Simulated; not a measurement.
**ZrH₂SCl₃F: molecular dynamics (part 1 of 4)**

ZrH₂SCl₃F, computed with RKS B3LYP/def2-SVP.

It belongs to a series of runs on one base structure; here: dynamics from the highest image of the converged band. Figures and captions count atoms from 1; the log counts them from 0 in places.

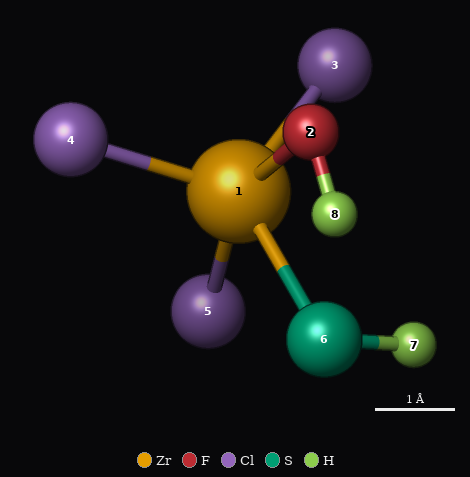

Figure 1. The input geometry (ball-and-stick view, seen at a tilt; atoms are numbered from 1 in the order of the input). Sticks mark near contacts. Bond lengths as drawn: Cl–Zr 2.34 to 2.35 Å, F–H 1.11 Å, F–Zr 2.21 Å, H–S 1.36 Å and S–Zr 2.67 Å.

Key numbers:

| quantity | value |
| --- | --- |
| outcome | finished |
| mean temperature over the second half | 663 K |
| trajectory | 200 steps, 100 fs |
| ensemble | nve |
| temperature in the input | 100.0 K |
| time step | 0.5 fs |
| potential energy (last step) | −52426.7429 eV |
| mean-field energy (last step) | −52426.7429 eV |
| largest force (length of the vector) (last step) | 1.560 eV/Å |
| hardware | 4 threads of Intel Xeon (Granite Rapids), 32 GiB of memory available, shared host |
| wall time | 5 min (CPU time 18 min) |
| peak memory | 0.37 GiB |

Notes:

So short a trajectory is not equilibrated.

Input:
```yaml
crystal:
  periodic: [false, false, false]
  atoms:
    - { symbol: Zr, position_ang: [-0.489697, 0.112996, -0.246267] }
    - { symbol: F, position_ang: [-0.50096, 0.797044, 1.852229] }
    - { symbol: Cl, position_ang: [1.617439, -0.834259, 0.16578] }
    - { symbol: Cl, position_ang: [-0.441042, 2.283794, -1.112985] }
    - { symbol: Cl, position_ang: [-1.157536, -1.187078, -2.086142] }
    - { symbol: S, position_ang: [-2.701836, -0.535425, 1.092122] }
    - { symbol: H, position_ang: [-2.303713, -1.805579, 1.351381] }
    - { symbol: H, position_ang: [-1.491354, 0.295707, 1.948481] }
basis:
  gaussian: { orbitals: def2-SVP }
hamiltonian:
  xc: b3lyp
md:
  timestep: 0.5
  n_steps: 200
  ensemble: nve
  temperature: 100.0
  initial_velocities: maxwell_boltzmann
  seed: 9899
```

Run as:
```bash
dft run input.yaml --threads 4 --pin off --max-ram 5120MiB --backend cpu --events-out ev --progress --plain --runs-dir out
```

The program's output:
```
Engine: dft, x86_64-unknown-linux-gnu
Functional definition: B3LYP
  parameter a0 = 0.2
  parameter ax = 0.72
  parameter ac = 0.81
  exchange = (1 - a0 - ax)*slater_x + ax*b88_x + a0*exact_x
  correlation = (1 - ac)*vwn_rpa_c + ac*lyp_c
1288 factors; integrals over basis functions are off by at most 3.1e-4 eV
mean field evaluation 1: about -52423.6113 eV, gradient 3.6e1 eV
mean field evaluation 2: about -52412.2056 eV, gradient 8.3e1 eV
mean field evaluation 4: about -52426.1364 eV, gradient 5.5e0 eV
mean field evaluation 8: about -52426.2499 eV, gradient 5.3e-2 eV
mean field evaluation 16: about -52426.2499 eV, gradient 1.7e-5 eV
mean field -52426.24993284 eV, -1926.6291492435 hartree, gradient 1.7e-5 eV, S^2 0.000000; 0 other end points of the search recorded, 0 dependent functions left out
the calculation of the forces begins
reference -52426.25028814 eV, -1926.6291623005 hartree; 45, 45 occupied and 82, 82 virtual orbitals, 1288 factors
md step     0: t =     0.00 fs  T =   100.0 K  F+E_penalty+E_count = -52426.24993284 eV  E_kin = 0.077556 eV  conserved = -52426.17237684 eV  (28 SCF iters)
these checks for a lower state are left out or cut short: starts, cluster_reference, orbital_swaps, neighbouring_geometries, increment
1288 factors; integrals over basis functions are off by at most 3.1e-4 eV
mean field -52426.24863898 eV, -1926.6291016947 hartree, gradient 1.2e-5 eV, S^2 0.000000; 0 other end points of the search recorded, 0 dependent functions left out
the calculation of the forces begins
reference -52426.24899432 eV, -1926.6291147533 hartree; 45, 45 occupied and 82, 82 virtual orbitals, 1288 factors
md step     1: t =     0.50 fs  T =    98.4 K  F+E_penalty+E_count = -52426.24863898 eV  E_kin = 0.076283 eV  conserved = -52426.17235642 eV  (27 SCF iters)
[... from here on the SCF iterations and repeated set-up lines of each step are left out, up to the last step ...]
md step     2: t =     1.00 fs  T =    94.1 K  F+E_penalty+E_count = -52426.24529062 eV  E_kin = 0.072980 eV  conserved = -52426.17231101 eV  (27 SCF iters)
md step     3: t =     1.50 fs  T =    88.1 K  F+E_penalty+E_count = -52426.24058947 eV  E_kin = 0.068337 eV  conserved = -52426.17225277 eV  (26 SCF iters)
md step     4: t =     2.00 fs  T =    81.6 K  F+E_penalty+E_count = -52426.23544759 eV  E_kin = 0.063253 eV  conserved = -52426.17219451 eV  (26 SCF iters)
md step     5: t =     2.50 fs  T =    75.6 K  F+E_penalty+E_count = -52426.23078552 eV  E_kin = 0.058639 eV  conserved = -52426.17214681 eV  (26 SCF iters)
md step     6: t =     3.00 fs  T =    71.2 K  F+E_penalty+E_count = -52426.22735843 eV  E_kin = 0.055241 eV  conserved = -52426.17211785 eV  (26 SCF iters)
md step     7: t =     3.50 fs  T =    69.0 K  F+E_penalty+E_count = -52426.22562751 eV  E_kin = 0.053516 eV  conserved = -52426.17211178 eV  (26 SCF iters)
md step     8: t =     4.00 fs  T =    69.1 K  F+E_penalty+E_count = -52426.22568926 eV  E_kin = 0.053560 eV  conserved = -52426.17212938 eV  (26 SCF iters)
md step     9: t =     4.50 fs  T =    71.0 K  F+E_penalty+E_count = -52426.22726258 eV  E_kin = 0.055095 eV  conserved = -52426.17216789 eV  (26 SCF iters)
md step    10: t =     5.00 fs  T =    74.2 K  F+E_penalty+E_count = -52426.22973541 eV  E_kin = 0.057515 eV  conserved = -52426.17222086 eV  (26 SCF iters)
md step    11: t =     5.50 fs  T =    77.4 K  F+E_penalty+E_count = -52426.23227043 eV  E_kin = 0.059992 eV  conserved = -52426.17227849 eV  (27 SCF iters)
md step    12: t =     6.00 fs  T =    79.5 K  F+E_penalty+E_count = -52426.23396473 eV  E_kin = 0.061636 eV  conserved = -52426.17232839 eV  (27 SCF iters)
md step    13: t =     6.50 fs  T =    79.5 K  F+E_penalty+E_count = -52426.23404795 eV  E_kin = 0.061690 eV  conserved = -52426.17235752 eV  (27 SCF iters)
md step    14: t =     7.00 fs  T =    77.0 K  F+E_penalty+E_count = -52426.23208634 eV  E_kin = 0.059731 eV  conserved = -52426.17235545 eV  (27 SCF iters)
md step    15: t =     7.50 fs  T =    72.0 K  F+E_penalty+E_count = -52426.22814091 eV  E_kin = 0.055822 eV  conserved = -52426.17231868 eV  (27 SCF iters)
md step    16: t =     8.00 fs  T =    65.2 K  F+E_penalty+E_count = -52426.22281630 eV  E_kin = 0.050563 eV  conserved = -52426.17225323 eV  (27 SCF iters)
md step    17: t =     8.50 fs  T =    58.0 K  F+E_penalty+E_count = -52426.21715399 eV  E_kin = 0.044978 eV  conserved = -52426.17217638 eV  (26 SCF iters)
md step    18: t =     9.00 fs  T =    51.9 K  F+E_penalty+E_count = -52426.21236263 eV  E_kin = 0.040251 eV  conserved = -52426.17211156 eV  (26 SCF iters)
md step    19: t =     9.50 fs  T =    48.2 K  F+E_penalty+E_count = -52426.20945504 eV  E_kin = 0.037375 eV  conserved = -52426.17208037 eV  (26 SCF iters)
md step    20: t =    10.00 fs  T =    47.5 K  F+E_penalty+E_count = -52426.20891688 eV  E_kin = 0.036823 eV  conserved = -52426.17209371 eV  (25 SCF iters)
md step    21: t =    10.50 fs  T =    49.5 K  F+E_penalty+E_count = -52426.21054064 eV  E_kin = 0.038394 eV  conserved = -52426.17214683 eV  (29 SCF iters)
md step    22: t =    11.00 fs  T =    53.2 K  F+E_penalty+E_count = -52426.21349757 eV  E_kin = 0.041276 eV  conserved = -52426.17222177 eV  (26 SCF iters)
md step    23: t =    11.50 fs  T =    57.1 K  F+E_penalty+E_count = -52426.21661488 eV  E_kin = 0.044321 eV  conserved = -52426.17229408 eV  (26 SCF iters)
md step    24: t =    12.00 fs  T =    59.8 K  F+E_penalty+E_count = -52426.21874571 eV  E_kin = 0.046402 eV  conserved = -52426.17234331 eV  (26 SCF iters)
md step    25: t =    12.50 fs  T =    60.3 K  F+E_penalty+E_count = -52426.21909004 eV  E_kin = 0.046731 eV  conserved = -52426.17235875 eV  (26 SCF iters)
md step    26: t =    13.00 fs  T =    58.1 K  F+E_penalty+E_count = -52426.21737262 eV  E_kin = 0.045033 eV  conserved = -52426.17234006 eV  (26 SCF iters)
md step    27: t =    13.50 fs  T =    53.6 K  F+E_penalty+E_count = -52426.21385522 eV  E_kin = 0.041560 eV  conserved = -52426.17229547 eV  (26 SCF iters)
md step    28: t =    14.00 fs  T =    47.7 K  F+E_penalty+E_count = -52426.20921491 eV  E_kin = 0.036977 eV  conserved = -52426.17223752 eV  (26 SCF iters)
md step    29: t =    14.50 fs  T =    41.5 K  F+E_penalty+E_count = -52426.20435006 eV  E_kin = 0.032171 eV  conserved = -52426.17217937 eV  (26 SCF iters)
md step    30: t =    15.00 fs  T =    36.2 K  F+E_penalty+E_count = -52426.20017248 eV  E_kin = 0.028040 eV  conserved = -52426.17213222 eV  (26 SCF iters)
md step    31: t =    15.50 fs  T =    32.7 K  F+E_penalty+E_count = -52426.19742675 eV  E_kin = 0.025323 eV  conserved = -52426.17210408 eV  (26 SCF iters)
md step    32: t =    16.00 fs  T =    31.5 K  F+E_penalty+E_count = -52426.19655937 eV  E_kin = 0.024460 eV  conserved = -52426.17209930 eV  (26 SCF iters)
md step    33: t =    16.50 fs  T =    32.9 K  F+E_penalty+E_count = -52426.19764670 eV  E_kin = 0.025528 eV  conserved = -52426.17211852 eV  (26 SCF iters)
md step    34: t =    17.00 fs  T =    36.4 K  F+E_penalty+E_count = -52426.20038415 eV  E_kin = 0.028225 eV  conserved = -52426.17215872 eV  (27 SCF iters)
md step    35: t =    17.50 fs  T =    41.2 K  F+E_penalty+E_count = -52426.20413665 eV  E_kin = 0.031924 eV  conserved = -52426.17221315 eV  (27 SCF iters)
md step    36: t =    18.00 fs  T =    46.1 K  F+E_penalty+E_count = -52426.20804927 eV  E_kin = 0.035778 eV  conserved = -52426.17227165 eV  (27 SCF iters)
md step    37: t =    18.50 fs  T =    50.1 K  F+E_penalty+E_count = -52426.21121184 eV  E_kin = 0.038890 eV  conserved = -52426.17232160 eV  (27 SCF iters)
md step    38: t =    19.00 fs  T =    52.2 K  F+E_penalty+E_count = -52426.21286055 eV  E_kin = 0.040511 eV  conserved = -52426.17234985 eV  (27 SCF iters)
md step    39: t =    19.50 fs  T =    51.9 K  F+E_penalty+E_count = -52426.21258294 eV  E_kin = 0.040237 eV  conserved = -52426.17234616 eV  (27 SCF iters)
md step    40: t =    20.00 fs  T =    49.2 K  F+E_penalty+E_count = -52426.21047325 eV  E_kin = 0.038165 eV  conserved = -52426.17230798 eV  (27 SCF iters)
md step    41: t =    20.50 fs  T =    45.0 K  F+E_penalty+E_count = -52426.20717193 eV  E_kin = 0.034931 eV  conserved = -52426.17224092 eV  (27 SCF iters)
md step    42: t =    21.00 fs  T =    40.7 K  F+E_penalty+E_count = -52426.20375179 eV  E_kin = 0.031588 eV  conserved = -52426.17216329 eV  (27 SCF iters)
md step    43: t =    21.50 fs  T =    37.8 K  F+E_penalty+E_count = -52426.20143713 eV  E_kin = 0.029338 eV  conserved = -52426.17209904 eV  (30 SCF iters)
md step    44: t =    22.00 fs  T =    37.6 K  F+E_penalty+E_count = -52426.20123591 eV  E_kin = 0.029167 eV  conserved = -52426.17206922 eV  (27 SCF iters)
md step    45: t =    22.50 fs  T =    40.7 K  F+E_penalty+E_count = -52426.20361227 eV  E_kin = 0.031528 eV  conserved = -52426.17208449 eV  (27 SCF iters)
md step    46: t =    23.00 fs  T =    46.7 K  F+E_penalty+E_count = -52426.20832815 eV  E_kin = 0.036189 eV  conserved = -52426.17213913 eV  (27 SCF iters)
md step    47: t =    23.50 fs  T =    54.6 K  F+E_penalty+E_count = -52426.21452718 eV  E_kin = 0.042313 eV  conserved = -52426.17221460 eV  (27 SCF iters)
md step    48: t =    24.00 fs  T =    62.8 K  F+E_penalty+E_count = -52426.22102011 eV  E_kin = 0.048733 eV  conserved = -52426.17228685 eV  (27 SCF iters)
md step    49: t =    24.50 fs  T =    70.0 K  F+E_penalty+E_count = -52426.22665563 eV  E_kin = 0.054320 eV  conserved = -52426.17233553 eV  (28 SCF iters)
md step    50: t =    25.00 fs  T =    75.2 K  F+E_penalty+E_count = -52426.23063882 eV  E_kin = 0.058289 eV  conserved = -52426.17235028 eV  (34 SCF iters)
md step    51: t =    25.50 fs  T =    77.8 K  F+E_penalty+E_count = -52426.23270346 eV  E_kin = 0.060372 eV  conserved = -52426.17233141 eV  (34 SCF iters)
md step    52: t =    26.00 fs  T =    78.4 K  F+E_penalty+E_count = -52426.23311805 eV  E_kin = 0.060831 eV  conserved = -52426.17228667 eV  (34 SCF iters)
md step    53: t =    26.50 fs  T =    77.8 K  F+E_penalty+E_count = -52426.23256339 eV  E_kin = 0.060335 eV  conserved = -52426.17222888 eV  (27 SCF iters)
md step    54: t =    27.00 fs  T =    77.1 K  F+E_penalty+E_count = -52426.23193804 eV  E_kin = 0.059767 eV  conserved = -52426.17217126 eV  (27 SCF iters)
md step    55: t =    27.50 fs  T =    77.4 K  F+E_penalty+E_count = -52426.23215184 eV  E_kin = 0.060028 eV  conserved = -52426.17212431 eV  (27 SCF iters)
md step    56: t =    28.00 fs  T =    79.8 K  F+E_penalty+E_count = -52426.23394960 eV  E_kin = 0.061853 eV  conserved = -52426.17209611 eV  (27 SCF iters)
md step    57: t =    28.50 fs  T =    84.7 K  F+E_penalty+E_count = -52426.23778166 eV  E_kin = 0.065691 eV  conserved = -52426.17209095 eV  (27 SCF iters)
md step    58: t =    29.00 fs  T =    92.4 K  F+E_penalty+E_count = -52426.24373293 eV  E_kin = 0.071624 eV  conserved = -52426.17210922 eV  (27 SCF iters)
md step    59: t =    29.50 fs  T =   102.3 K  F+E_penalty+E_count = -52426.25151284 eV  E_kin = 0.079364 eV  conserved = -52426.17214853 eV  (27 SCF iters)
md step    60: t =    30.00 fs  T =   113.9 K  F+E_penalty+E_count = -52426.26050201 eV  E_kin = 0.088300 eV  conserved = -52426.17220210 eV  (27 SCF iters)
md step    61: t =    30.50 fs  T =   125.8 K  F+E_penalty+E_count = -52426.26985990 eV  E_kin = 0.097600 eV  conserved = -52426.17226015 eV  (27 SCF iters)
md step    62: t =    31.00 fs  T =   137.2 K  F+E_penalty+E_count = -52426.27868378 eV  E_kin = 0.106373 eV  conserved = -52426.17231038 eV  (34 SCF iters)
md step    63: t =    31.50 fs  T =   146.8 K  F+E_penalty+E_count = -52426.28620497 eV  E_kin = 0.113865 eV  conserved = -52426.17233989 eV  (34 SCF iters)
md step    64: t =    32.00 fs  T =   154.3 K  F+E_penalty+E_count = -52426.29199002 eV  E_kin = 0.119652 eV  conserved = -52426.17233845 eV  (29 SCF iters)
md step    65: t =    32.50 fs  T =   159.6 K  F+E_penalty+E_count = -52426.29609634 eV  E_kin = 0.123794 eV  conserved = -52426.17230265 eV  (34 SCF iters)
md step    66: t =    33.00 fs  T =   163.6 K  F+E_penalty+E_count = -52426.29912071 eV  E_kin = 0.126882 eV  conserved = -52426.17223824 eV  (34 SCF iters)
md step    67: t =    33.50 fs  T =   167.5 K  F+E_penalty+E_count = -52426.30209659 eV  E_kin = 0.129935 eV  conserved = -52426.17216197 eV  (34 SCF iters)
md step    68: t =    34.00 fs  T =   173.0 K  F+E_penalty+E_count = -52426.30623274 eV  E_kin = 0.134136 eV  conserved = -52426.17209675 eV  (27 SCF iters)
md step    69: t =    34.50 fs  T =   181.2 K  F+E_penalty+E_count = -52426.31255952 eV  E_kin = 0.140496 eV  conserved = -52426.17206350 eV  (27 SCF iters)
md step    70: t =    35.00 fs  T =   192.8 K  F+E_penalty+E_count = -52426.32160494 eV  E_kin = 0.149532 eV  conserved = -52426.17207336 eV  (27 SCF iters)
md step    71: t =    35.50 fs  T =   207.7 K  F+E_penalty+E_count = -52426.33322695 eV  E_kin = 0.161105 eV  conserved = -52426.17212220 eV  (27 SCF iters)
md step    72: t =    36.00 fs  T =   225.0 K  F+E_penalty+E_count = -52426.34667514 eV  E_kin = 0.174482 eV  conserved = -52426.17219276 eV  (34 SCF iters)
md step    73: t =    36.50 fs  T =   243.2 K  F+E_penalty+E_count = -52426.36085299 eV  E_kin = 0.188591 eV  conserved = -52426.17226243 eV  (34 SCF iters)
md step    74: t =    37.00 fs  T =   260.9 K  F+E_penalty+E_count = -52426.37466874 eV  E_kin = 0.202358 eV  conserved = -52426.17231111 eV  (34 SCF iters)
md step    75: t =    37.50 fs  T =   277.2 K  F+E_penalty+E_count = -52426.38734546 eV  E_kin = 0.215018 eV  conserved = -52426.17232794 eV  (34 SCF iters)
md step    76: t =    38.00 fs  T =   291.8 K  F+E_penalty+E_count = -52426.39859536 eV  E_kin = 0.226283 eV  conserved = -52426.17231283 eV  (33 SCF iters)
md step    77: t =    38.50 fs  T =   304.8 K  F+E_penalty+E_count = -52426.40863333 eV  E_kin = 0.236360 eV  conserved = -52426.17227336 eV  (33 SCF iters)
md step    78: t =    39.00 fs  T =   317.0 K  F+E_penalty+E_count = -52426.41806426 eV  E_kin = 0.245843 eV  conserved = -52426.17222132 eV  (33 SCF iters)
md step    79: t =    39.50 fs  T =   329.5 K  F+E_penalty+E_count = -52426.42770072 eV  E_kin = 0.255532 eV  conserved = -52426.17216919 eV  (33 SCF iters)
md step    80: t =    40.00 fs  T =   343.3 K  F+E_penalty+E_count = -52426.43836761 eV  E_kin = 0.266240 eV  conserved = -52426.17212723 eV  (27 SCF iters)
md step    81: t =    40.50 fs  T =   359.3 K  F+E_penalty+E_count = -52426.45073459 eV  E_kin = 0.278632 eV  conserved = -52426.17210287 eV  (27 SCF iters)
md step    82: t =    41.00 fs  T =   377.9 K  F+E_penalty+E_count = -52426.46519511 eV  E_kin = 0.293095 eV  conserved = -52426.17210026 eV  (27 SCF iters)
md step    83: t =    41.50 fs  T =   399.3 K  F+E_penalty+E_count = -52426.48179972 eV  E_kin = 0.309680 eV  conserved = -52426.17211984 eV  (30 SCF iters)
md step    84: t =    42.00 fs  T =   423.0 K  F+E_penalty+E_count = -52426.50024520 eV  E_kin = 0.328086 eV  conserved = -52426.17215900 eV  (27 SCF iters)
md step    85: t =    42.50 fs  T =   448.3 K  F+E_penalty+E_count = -52426.51991697 eV  E_kin = 0.347705 eV  conserved = -52426.17221238 eV  (33 SCF iters)
md step    86: t =    43.00 fs  T =   474.1 K  F+E_penalty+E_count = -52426.53998210 eV  E_kin = 0.367711 eV  conserved = -52426.17227082 eV  (33 SCF iters)
md step    87: t =    43.50 fs  T =   499.3 K  F+E_penalty+E_count = -52426.55953369 eV  E_kin = 0.387210 eV  conserved = -52426.17232389 eV  (33 SCF iters)
md step    88: t =    44.00 fs  T =   522.7 K  F+E_penalty+E_count = -52426.57776665 eV  E_kin = 0.405407 eV  conserved = -52426.17235953 eV  (33 SCF iters)
md step    89: t =    44.50 fs  T =   543.9 K  F+E_penalty+E_count = -52426.59416480 eV  E_kin = 0.421797 eV  conserved = -52426.17236753 eV  (33 SCF iters)
md step    90: t =    45.00 fs  T =   562.6 K  F+E_penalty+E_count = -52426.60865168 eV  E_kin = 0.436308 eV  conserved = -52426.17234395 eV  (33 SCF iters)
md step    91: t =    45.50 fs  T =   579.4 K  F+E_penalty+E_count = -52426.62164735 eV  E_kin = 0.449354 eV  conserved = -52426.17229358 eV  (33 SCF iters)
md step    92: t =    46.00 fs  T =   595.4 K  F+E_penalty+E_count = -52426.63398557 eV  E_kin = 0.461755 eV  conserved = -52426.17223079 eV  (33 SCF iters)
md step    93: t =    46.50 fs  T =   611.8 K  F+E_penalty+E_count = -52426.64668211 eV  E_kin = 0.474505 eV  conserved = -52426.17217737 eV  (33 SCF iters)
md step    94: t =    47.00 fs  T =   629.8 K  F+E_penalty+E_count = -52426.66060251 eV  E_kin = 0.488449 eV  conserved = -52426.17215310 eV  (33 SCF iters)
md step    95: t =    47.50 fs  T =   649.8 K  F+E_penalty+E_count = -52426.67614806 eV  E_kin = 0.503978 eV  conserved = -52426.17217001 eV  (33 SCF iters)
md step    96: t =    48.00 fs  T =   671.6 K  F+E_penalty+E_count = -52426.69307697 eV  E_kin = 0.520851 eV  conserved = -52426.17222556 eV  (33 SCF iters)
md step    97: t =    48.50 fs  T =   694.0 K  F+E_penalty+E_count = -52426.71054357 eV  E_kin = 0.538240 eV  conserved = -52426.17230407 eV  (33 SCF iters)
md step    98: t =    49.00 fs  T =   715.6 K  F+E_penalty+E_count = -52426.72733707 eV  E_kin = 0.554953 eV  conserved = -52426.17238358 eV  (33 SCF iters)
md step    99: t =    49.50 fs  T =   734.7 K  F+E_penalty+E_count = -52426.74221958 eV  E_kin = 0.569775 eV  conserved = -52426.17244425 eV  (33 SCF iters)
md step   100: t =    50.00 fs  T =   750.1 K  F+E_penalty+E_count = -52426.75423560 eV  E_kin = 0.581761 eV  conserved = -52426.17247509 eV  (33 SCF iters)
md step   101: t =    50.50 fs  T =   761.3 K  F+E_penalty+E_count = -52426.76289568 eV  E_kin = 0.590421 eV  conserved = -52426.17247438 eV  (33 SCF iters)
md step   102: t =    51.00 fs  T =   768.2 K  F+E_penalty+E_count = -52426.76820875 eV  E_kin = 0.595760 eV  conserved = -52426.17244865 eV  (30 SCF iters)
md step   103: t =    51.50 fs  T =   771.3 K  F+E_penalty+E_count = -52426.77058774 eV  E_kin = 0.598179 eV  conserved = -52426.17240856 eV  (33 SCF iters)
```
